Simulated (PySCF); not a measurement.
# C₆H₅F₃O: runs on many settings, part 2 of 2

PySCF 2.14.0. Atoms count from 0. Earlier steps stand in the parts before.

**5. Spin-spin couplings: wB97X/3-21G**

What the job is given:

```
{"job": {"kind": "j", "xc": "wB97X", "basis": "3-21G", "scf": {"guess": "1e", "max_cycle": 58}}, "charge": 0, "multiplicity": 1}
O      2.560655     1.649405     0.036549
C      1.614181     0.909231     0.033565
C      0.190067     1.291482    -0.091028
C     -0.575502     0.201801    -0.054760
C     -2.068935     0.158844    -0.150426
F     -2.479003    -0.571985    -1.202602
F     -2.621179    -0.408910     0.936717
F     -2.622363     1.368480    -0.279582
C      0.196410    -1.071541     0.096559
C      1.651666    -0.605646     0.156493
H     -0.134278     2.311152    -0.194250
H      0.002401    -1.735243    -0.748986
H     -0.114160    -1.599049     1.001160
H      2.255562    -1.013730    -0.653701
H      2.140064    -0.876299     1.092380
```

With the program's defaults for keys left out, this is: wB97X/3-21G indirect spin-spin coupling, non-relativistic, gas phase.

Standard output:

```text
final grid: 140128 points
cycle   1  E = -336.3491203247  dE =  1.752e+02  |g| = 1.168e+01  |ddm| = 9.110e+01
cycle   2  E = -254.8223797156  dE =  8.153e+01  |g| = 1.377e+01  |ddm| = 1.057e+02
cycle   3  E = -531.4821155774  dE = -2.767e+02  |g| = 9.360e+00  |ddm| = 5.327e+01
cycle   4  E = -586.6967359118  dE = -5.521e+01  |g| = 7.029e+00  |ddm| = 2.792e+01
cycle   5  E = -601.3656323545  dE = -1.467e+01  |g| = 2.534e+00  |ddm| = 1.173e+01
cycle   6  E = -602.3468550361  dE = -9.812e-01  |g| = 1.455e+00  |ddm| = 3.483e+00
cycle   7  E = -602.9090884075  dE = -5.622e-01  |g| = 3.062e-01  |ddm| = 1.644e+00
cycle   8  E = -602.9393598992  dE = -3.027e-02  |g| = 1.838e-01  |ddm| = 5.450e-01
cycle   9  E = -602.9466369972  dE = -7.277e-03  |g| = 6.187e-02  |ddm| = 1.800e-01
cycle  10  E = -602.9476966613  dE = -1.060e-03  |g| = 2.526e-02  |ddm| = 1.171e-01
cycle  11  E = -602.9479872738  dE = -2.906e-04  |g| = 1.434e-02  |ddm| = 6.478e-02
cycle  12  E = -602.9480404031  dE = -5.313e-05  |g| = 4.150e-03  |ddm| = 3.670e-02
cycle  13  E = -602.9480441583  dE = -3.755e-06  |g| = 1.001e-03  |ddm| = 4.997e-03
cycle  14  E = -602.9480444160  dE = -2.576e-07  |g| = 2.513e-04  |ddm| = 1.407e-03
cycle  15  E = -602.9480444453  dE = -2.930e-08  |g| = 8.805e-05  |ddm| = 6.656e-04
cycle  16  E = -602.9480444477  dE = -2.398e-09  |g| = 2.916e-05  |ddm| = 1.671e-04
cycle  17  E = -602.9480444480  dE = -3.351e-10  |g| = 1.058e-05  |ddm| = 7.403e-05
converged SCF energy = -602.9480444480

Indirect spin-spin couplings (Hz)
  i      j    bonds     total        FC       PSO       DSO        SD
  0 O    7 F    5     -0.267     0.079    -0.108     0.079    -0.317
  0 O   10 H    3      0.006    -0.292     0.248     0.051         -
  0 O   11 H    4     -0.918    -1.200     0.096     0.186         -
  0 O   12 H    4     -0.913    -1.195     0.096     0.187         -
  0 O   13 H    3     -1.500    -1.958     0.386     0.071         -
  0 O   14 H    3     -1.498    -1.956     0.387     0.072         -
  1 C    5 F    4      0.315     0.004     0.138    -0.118     0.291
  1 C    6 F    4      0.324     0.018     0.135    -0.118     0.289
  1 C   10 H    2      0.752     1.115    -0.280    -0.082         -
  1 C   11 H    3     -0.100     0.039     0.017    -0.156         -
  1 C   12 H    3     -0.083     0.057     0.018    -0.158         -
  1 C   13 H    2     -4.986    -4.978    -0.137     0.129         -
  1 C   14 H    2     -4.977    -4.968    -0.137     0.128         -
  2 C    5 F    3      3.633     3.984     1.502    -0.158    -1.695
  2 C    6 F    3      3.614     3.944     1.517    -0.160    -1.687
  2 C    7 F    3     -2.425    -1.661    -1.377     0.203     0.411
  2 C   10 H    1    116.217   115.213    -0.155     1.159         -
  2 C   11 H    3      6.042     6.344    -0.017    -0.285         -
  2 C   12 H    3      6.020     6.323    -0.017    -0.287         -
  2 C   13 H    3      0.500     0.791    -0.022    -0.269         -
  2 C   14 H    3      0.505     0.796    -0.022    -0.269         -
  3 C    5 F    2     24.329    23.406    -0.805     0.270     1.458
  3 C    6 F    2     24.434    23.489    -0.793     0.269     1.469
  3 C    7 F    2     28.231    27.576    -0.297     0.226     0.726
  3 C   10 H    2     -3.009    -1.460    -1.323    -0.226         -
  3 C   11 H    2     -7.763    -7.901    -0.043     0.182         -
  3 C   12 H    2     -7.726    -7.863    -0.044     0.181         -
  3 C   13 H    3      1.513     1.712    -0.016    -0.183         -
  3 C   14 H    3      1.499     1.698    -0.016    -0.183         -
  4 C    5 F    1   -274.546  -261.023   -21.493     1.713     6.258
  4 C    6 F    1   -274.474  -260.971   -21.507     1.713     6.291
  4 C    7 F    1   -268.271  -252.157   -23.537     1.721     5.702
  4 C   10 H    3      2.844     2.665    -0.019     0.198         -
  4 C   11 H    3      1.790     1.583    -0.058     0.264         -
  4 C   12 H    3      1.784     1.578    -0.057     0.263         -
  5 F    6 F    2    118.855    69.522    -0.083     0.271    49.145
  5 F    7 F    2    102.858    65.177    -7.533     0.237    44.978
  5 F    8 C    3     -0.618    -0.495    -0.212     0.132    -0.043
  5 F    9 C    4     -0.183    -0.118     0.095    -0.131    -0.029
  5 F   10 H    4     -1.577    -1.196     1.240    -0.786    -0.836
  5 F   11 H    4     -0.153    -0.693    -0.651     1.276    -0.086
  5 F   12 H    4     -0.525    -0.944     0.720    -0.193    -0.108
  5 F   14 H    5     -0.284     0.014     0.636    -0.890    -0.045
  6 F    7 F    2    102.610    65.037    -7.580     0.236    44.917
  6 F    8 C    3     -0.622    -0.495    -0.218     0.133    -0.042
  6 F    9 C    4     -0.182    -0.117     0.095    -0.131    -0.028
  6 F   10 H    4     -1.561    -1.180     1.242    -0.793    -0.830
  6 F   11 H    4     -0.511    -0.929     0.714    -0.188    -0.108
  6 F   13 H    5     -0.281     0.017     0.635    -0.889    -0.045
  7 F    8 C    3      2.336     1.338     0.683    -0.258     0.573
  7 F    9 C    4      0.655     0.681     0.101    -0.213     0.086
  7 F   10 H    4      2.005     1.546    -0.826     1.344    -0.058
  7 F   11 H    4     -0.889    -0.419     0.678    -1.108    -0.041
  7 F   12 H    4     -0.880    -0.412     0.680    -1.106    -0.041
  8 C   10 H    3      5.257     5.576     0.126    -0.446         -
  8 C   11 H    1     99.719    97.671     0.927     1.122         -
  8 C   12 H    1     99.812    97.765     0.926     1.121         -
  8 C   13 H    2     -1.793    -1.811     0.072    -0.054         -
  8 C   14 H    2     -1.790    -1.809     0.073    -0.054         -
  9 C   10 H    3      3.121     3.408     0.146    -0.433         -
  9 C   11 H    2     -2.373    -2.421     0.092    -0.044         -
  9 C   12 H    2     -2.369    -2.416     0.093    -0.045         -
  9 C   13 H    1     98.226    96.151     1.038     1.037         -
  9 C   14 H    1     98.256    96.182     1.037     1.036         -
 10 H   11 H    4     -3.316    -2.241     0.615    -1.690         -
 10 H   12 H    4     -3.306    -2.230     0.616    -1.693         -
 10 H   13 H    4     -1.107    -0.071     0.649    -1.685         -
 10 H   14 H    4     -1.105    -0.068     0.649    -1.686         -
 11 H   12 H    2    -15.361   -14.893     0.972    -1.440         -
 11 H   13 H    3      5.893     5.567    -0.344     0.671         -
 11 H   14 H    3      0.384     1.441     0.743    -1.800         -
 12 H   13 H    3      0.383     1.439     0.743    -1.798         -
 12 H   14 H    3      5.887     5.563    -0.342     0.666         -
 13 H   14 H    2    -15.104   -14.383     1.058    -1.779         -
```

Run time: 20 s. Hardware: 1 thread of AMD EPYC 7R13, shared host; peak memory 0.75 GiB.

Despite a poor start guess, the SCF converged in 17 cycles.

This basis has no tight s functions, so the Fermi-contact terms are rough.

This run: J(C4,F5) -272.4 Hz, J(C2,H10) 116.2 Hz, J(F5,F6) 108.1 Hz (means over like pairs).

**6. Ultraviolet spectrum: PBE0/def2-SVPD**

The job, as its differences from that of step 5:

```diff
@@ -1,2 +1,2 @@
-{"job": {"kind": "j", "xc": "wB97X", "basis": "3-21G", "scf": {"guess": "1e", "max_cycle": 58}}, "charge": 0, "multiplicity": 1}
+{"job": {"kind": "uv", "xc": "PBE0", "basis": "def2-SVPD", "nstates": 3, "ntriplets": 2, "tda": true}, "charge": 0, "multiplicity": 1}
 O      2.560655     1.649405     0.036549
```

Level: TDA PBE0/def2-SVPD, vertical, gas phase, core orbitals frozen in the response.

Standard output:

```text
coarse grid: 13960 points
cycle   1  E = -605.0279738593  dE =  1.816e+00  |g| = 1.102e+00  |ddm| = 7.071e+00
cycle   2  E = -604.3884692584  dE =  6.395e-01  |g| = 2.114e+00  |ddm| = 5.319e+00
cycle   3  E = -605.2424164623  dE = -8.539e-01  |g| = 3.220e-01  |ddm| = 4.299e+00
cycle   4  E = -605.2634257575  dE = -2.101e-02  |g| = 9.583e-02  |ddm| = 6.160e-01
cycle   5  E = -605.2650392310  dE = -1.613e-03  |g| = 2.349e-02  |ddm| = 1.382e-01
cycle   6  E = -605.2651491239  dE = -1.099e-04  |g| = 7.645e-03  |ddm| = 5.159e-02
cycle   7  E = -605.2651591278  dE = -1.000e-05  |g| = 2.869e-03  |ddm| = 1.481e-02
cycle   8  E = -605.2651611369  dE = -2.009e-06  |g| = 7.291e-04  |ddm| = 6.703e-03
final grid: 140128 points
cycle   9  E = -605.3538760991  dE = -3.121e-05  |g| = 1.286e-02  |ddm| = 1.868e-01
cycle  10  E = -605.3537831462  dE =  9.295e-05  |g| = 2.523e-02  |ddm| = 5.711e-02
cycle  11  E = -605.3539088104  dE = -1.257e-04  |g| = 2.460e-03  |ddm| = 3.712e-02
cycle  12  E = -605.3539100222  dE = -1.212e-06  |g| = 2.610e-04  |ddm| = 3.520e-03
cycle  13  E = -605.3539100308  dE = -8.563e-09  |g| = 1.304e-04  |ddm| = 6.753e-04
cycle  14  E = -605.3539100340  dE = -3.202e-09  |g| = 3.830e-05  |ddm| = 2.919e-04
cycle  15  E = -605.3539100343  dE = -2.970e-10  |g| = 1.474e-05  |ddm| = 1.022e-04
converged SCF energy = -605.3539100343

Static polarisability (au): isotropic 73.299, principal 53.255 72.117 94.527

Singlet excitations
state   eV       nm        f      main configurations
  1   3.6801    336.9   0.00018   H->L 0.97
  2   6.4185    193.2   0.43794   H-1->L 0.87
  3   6.5172    190.2   0.00002   H->L+2 0.94

Triplet excitations (Tamm-Dancoff, eV): 3.1886 3.7504
```

Run time: 30 s. Hardware: 1 thread of AMD EPYC 7R13, shared host; peak memory 1 GiB.

This run: HOMO -7.75 eV, LUMO -2.23 eV; lowest singlet 3.68 eV.

**7. Comparing the runs: electronic excitations**

Excitations and ground-state properties, with basis size and wall time:

| run | lowest singlet (eV) | brightest (eV) | f | gap (eV) | α (Å³) | μ (D) | functions | time |
| --- | --- | --- | --- | --- | --- | --- | --- | --- |
| KT2/def2-SVPD in tetrahydrofuran | 3.42 | 5.77 | 0.394 | 3.32 | 14.65 | 2.96 | 252 | 34 s |
| PBE0/def2-SVPD | 3.68 | 6.42 | 0.438 | 5.52 | 10.86 | 2.29 | 252 | 30 s |

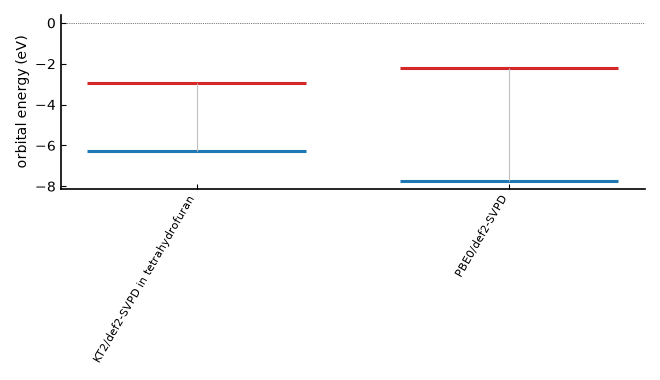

HOMO (blue) and LUMO (red) run by run.

**8. Comparing the runs: spin-spin couplings**

Couplings (Hz), each a mean over the pairs like the one named, with basis size and wall time:

| run | C4–F5 | F5–F6 | C2–H10 | C8–H11 | C9–H13 | C3–F5 | H13–H14 | functions | time |
| --- | --- | --- | --- | --- | --- | --- | --- | --- | --- |
| KT2/ANO-RCC-VDZP | -209.2 | 221.9 | 172.2 | 103.2 | 103.1 | 30.6 | -29.4 | 165 | 83 s |
| wB97X/3-21G | -272.4 | 108.1 | 116.2 | 99.8 | 98.2 | 25.7 | -15.1 | 100 | 20 s |

**9. Outcome**

This closing draws on all 2 parts.

```
                                                                 quantity                                           value
                                           lowest singlet (KT2/def2-SVPD)                     3.42 eV (363 nm), f = 0.000
                                 brightest single state of those computed                     state 2, 5.77 eV, f = 0.394
                                                           lowest triplet                                         3.05 eV
                         largest coupling of the table (KT2/ANO-RCC-VDZP)  ²J(F,F) F5–F6, 221.9 Hz (mean over like pairs)
                                   ¹³C shifts against TMS (PW91/pcSseg-0)      216.8, 175.6, 154.2, 145.7, 41.5, 31.7 ppm
   ¹H shifts against TMS (PW91/pcSseg-0, means over atoms taken as alike)                            6.44, 3.15, 2.88 ppm
                                   ¹⁷O shifts against H2O (PW91/pcSseg-0)                                       724.9 ppm
¹⁹F shifts against CFCl3 (PW91/pcSseg-0, means over atoms taken as alike)                                      -107.3 ppm
                                              range of the lowest singlet                                 3.42 to 3.68 eV
                                  range of J(C4,F5), mean over like pairs                             -272.4 to -209.2 Hz
```

What this shows: Single values in the summary come from the first sound run of each kind (KT2/def2-SVPD; KT2/ANO-RCC-VDZP; PW91/pcSseg-0), which need not be the best level. The lowest singlet, at 3.42 eV, is HOMO→LUMO 1.00 and is dark; of the 12 states computed, the strongest absorption comes from state 2 at 5.77 eV. The lowest triplet lies 0.37 eV below the lowest singlet. In the run at KT2/ANO-RCC-VDZP, the largest coupling of the table is F5–F6 (mean over like pairs), 221.9 Hz, of which the Fermi-contact term gives 202.5 Hz. Couplings across rotatable bonds belong to this one conformer; where others are populated, the observed values are averages. Density functionals describe couplings to fluorine poorly, F–F couplings above all, so those rows are rough. At PW91/pcSseg-0: The largest span, 1475 ppm, is at O0, where the paramagnetic term is -774 ppm. The lowest singlet runs from 3.42 eV (KT2/def2-SVPD in tetrahydrofuran) to 3.68 eV (PBE0/def2-SVPD), while the orbital gap spans 3.32 to 5.52 eV. The lowest state need not be the same one in every run. The runs solved for a few states only, so the brightest column depends on that window. The coupling C4–F5, as a mean over pairs of its kind, runs from -272.4 Hz (wB97X/3-21G) to -209.2 Hz (KT2/ANO-RCC-VDZP). Couplings from bases without tight functions are rough.
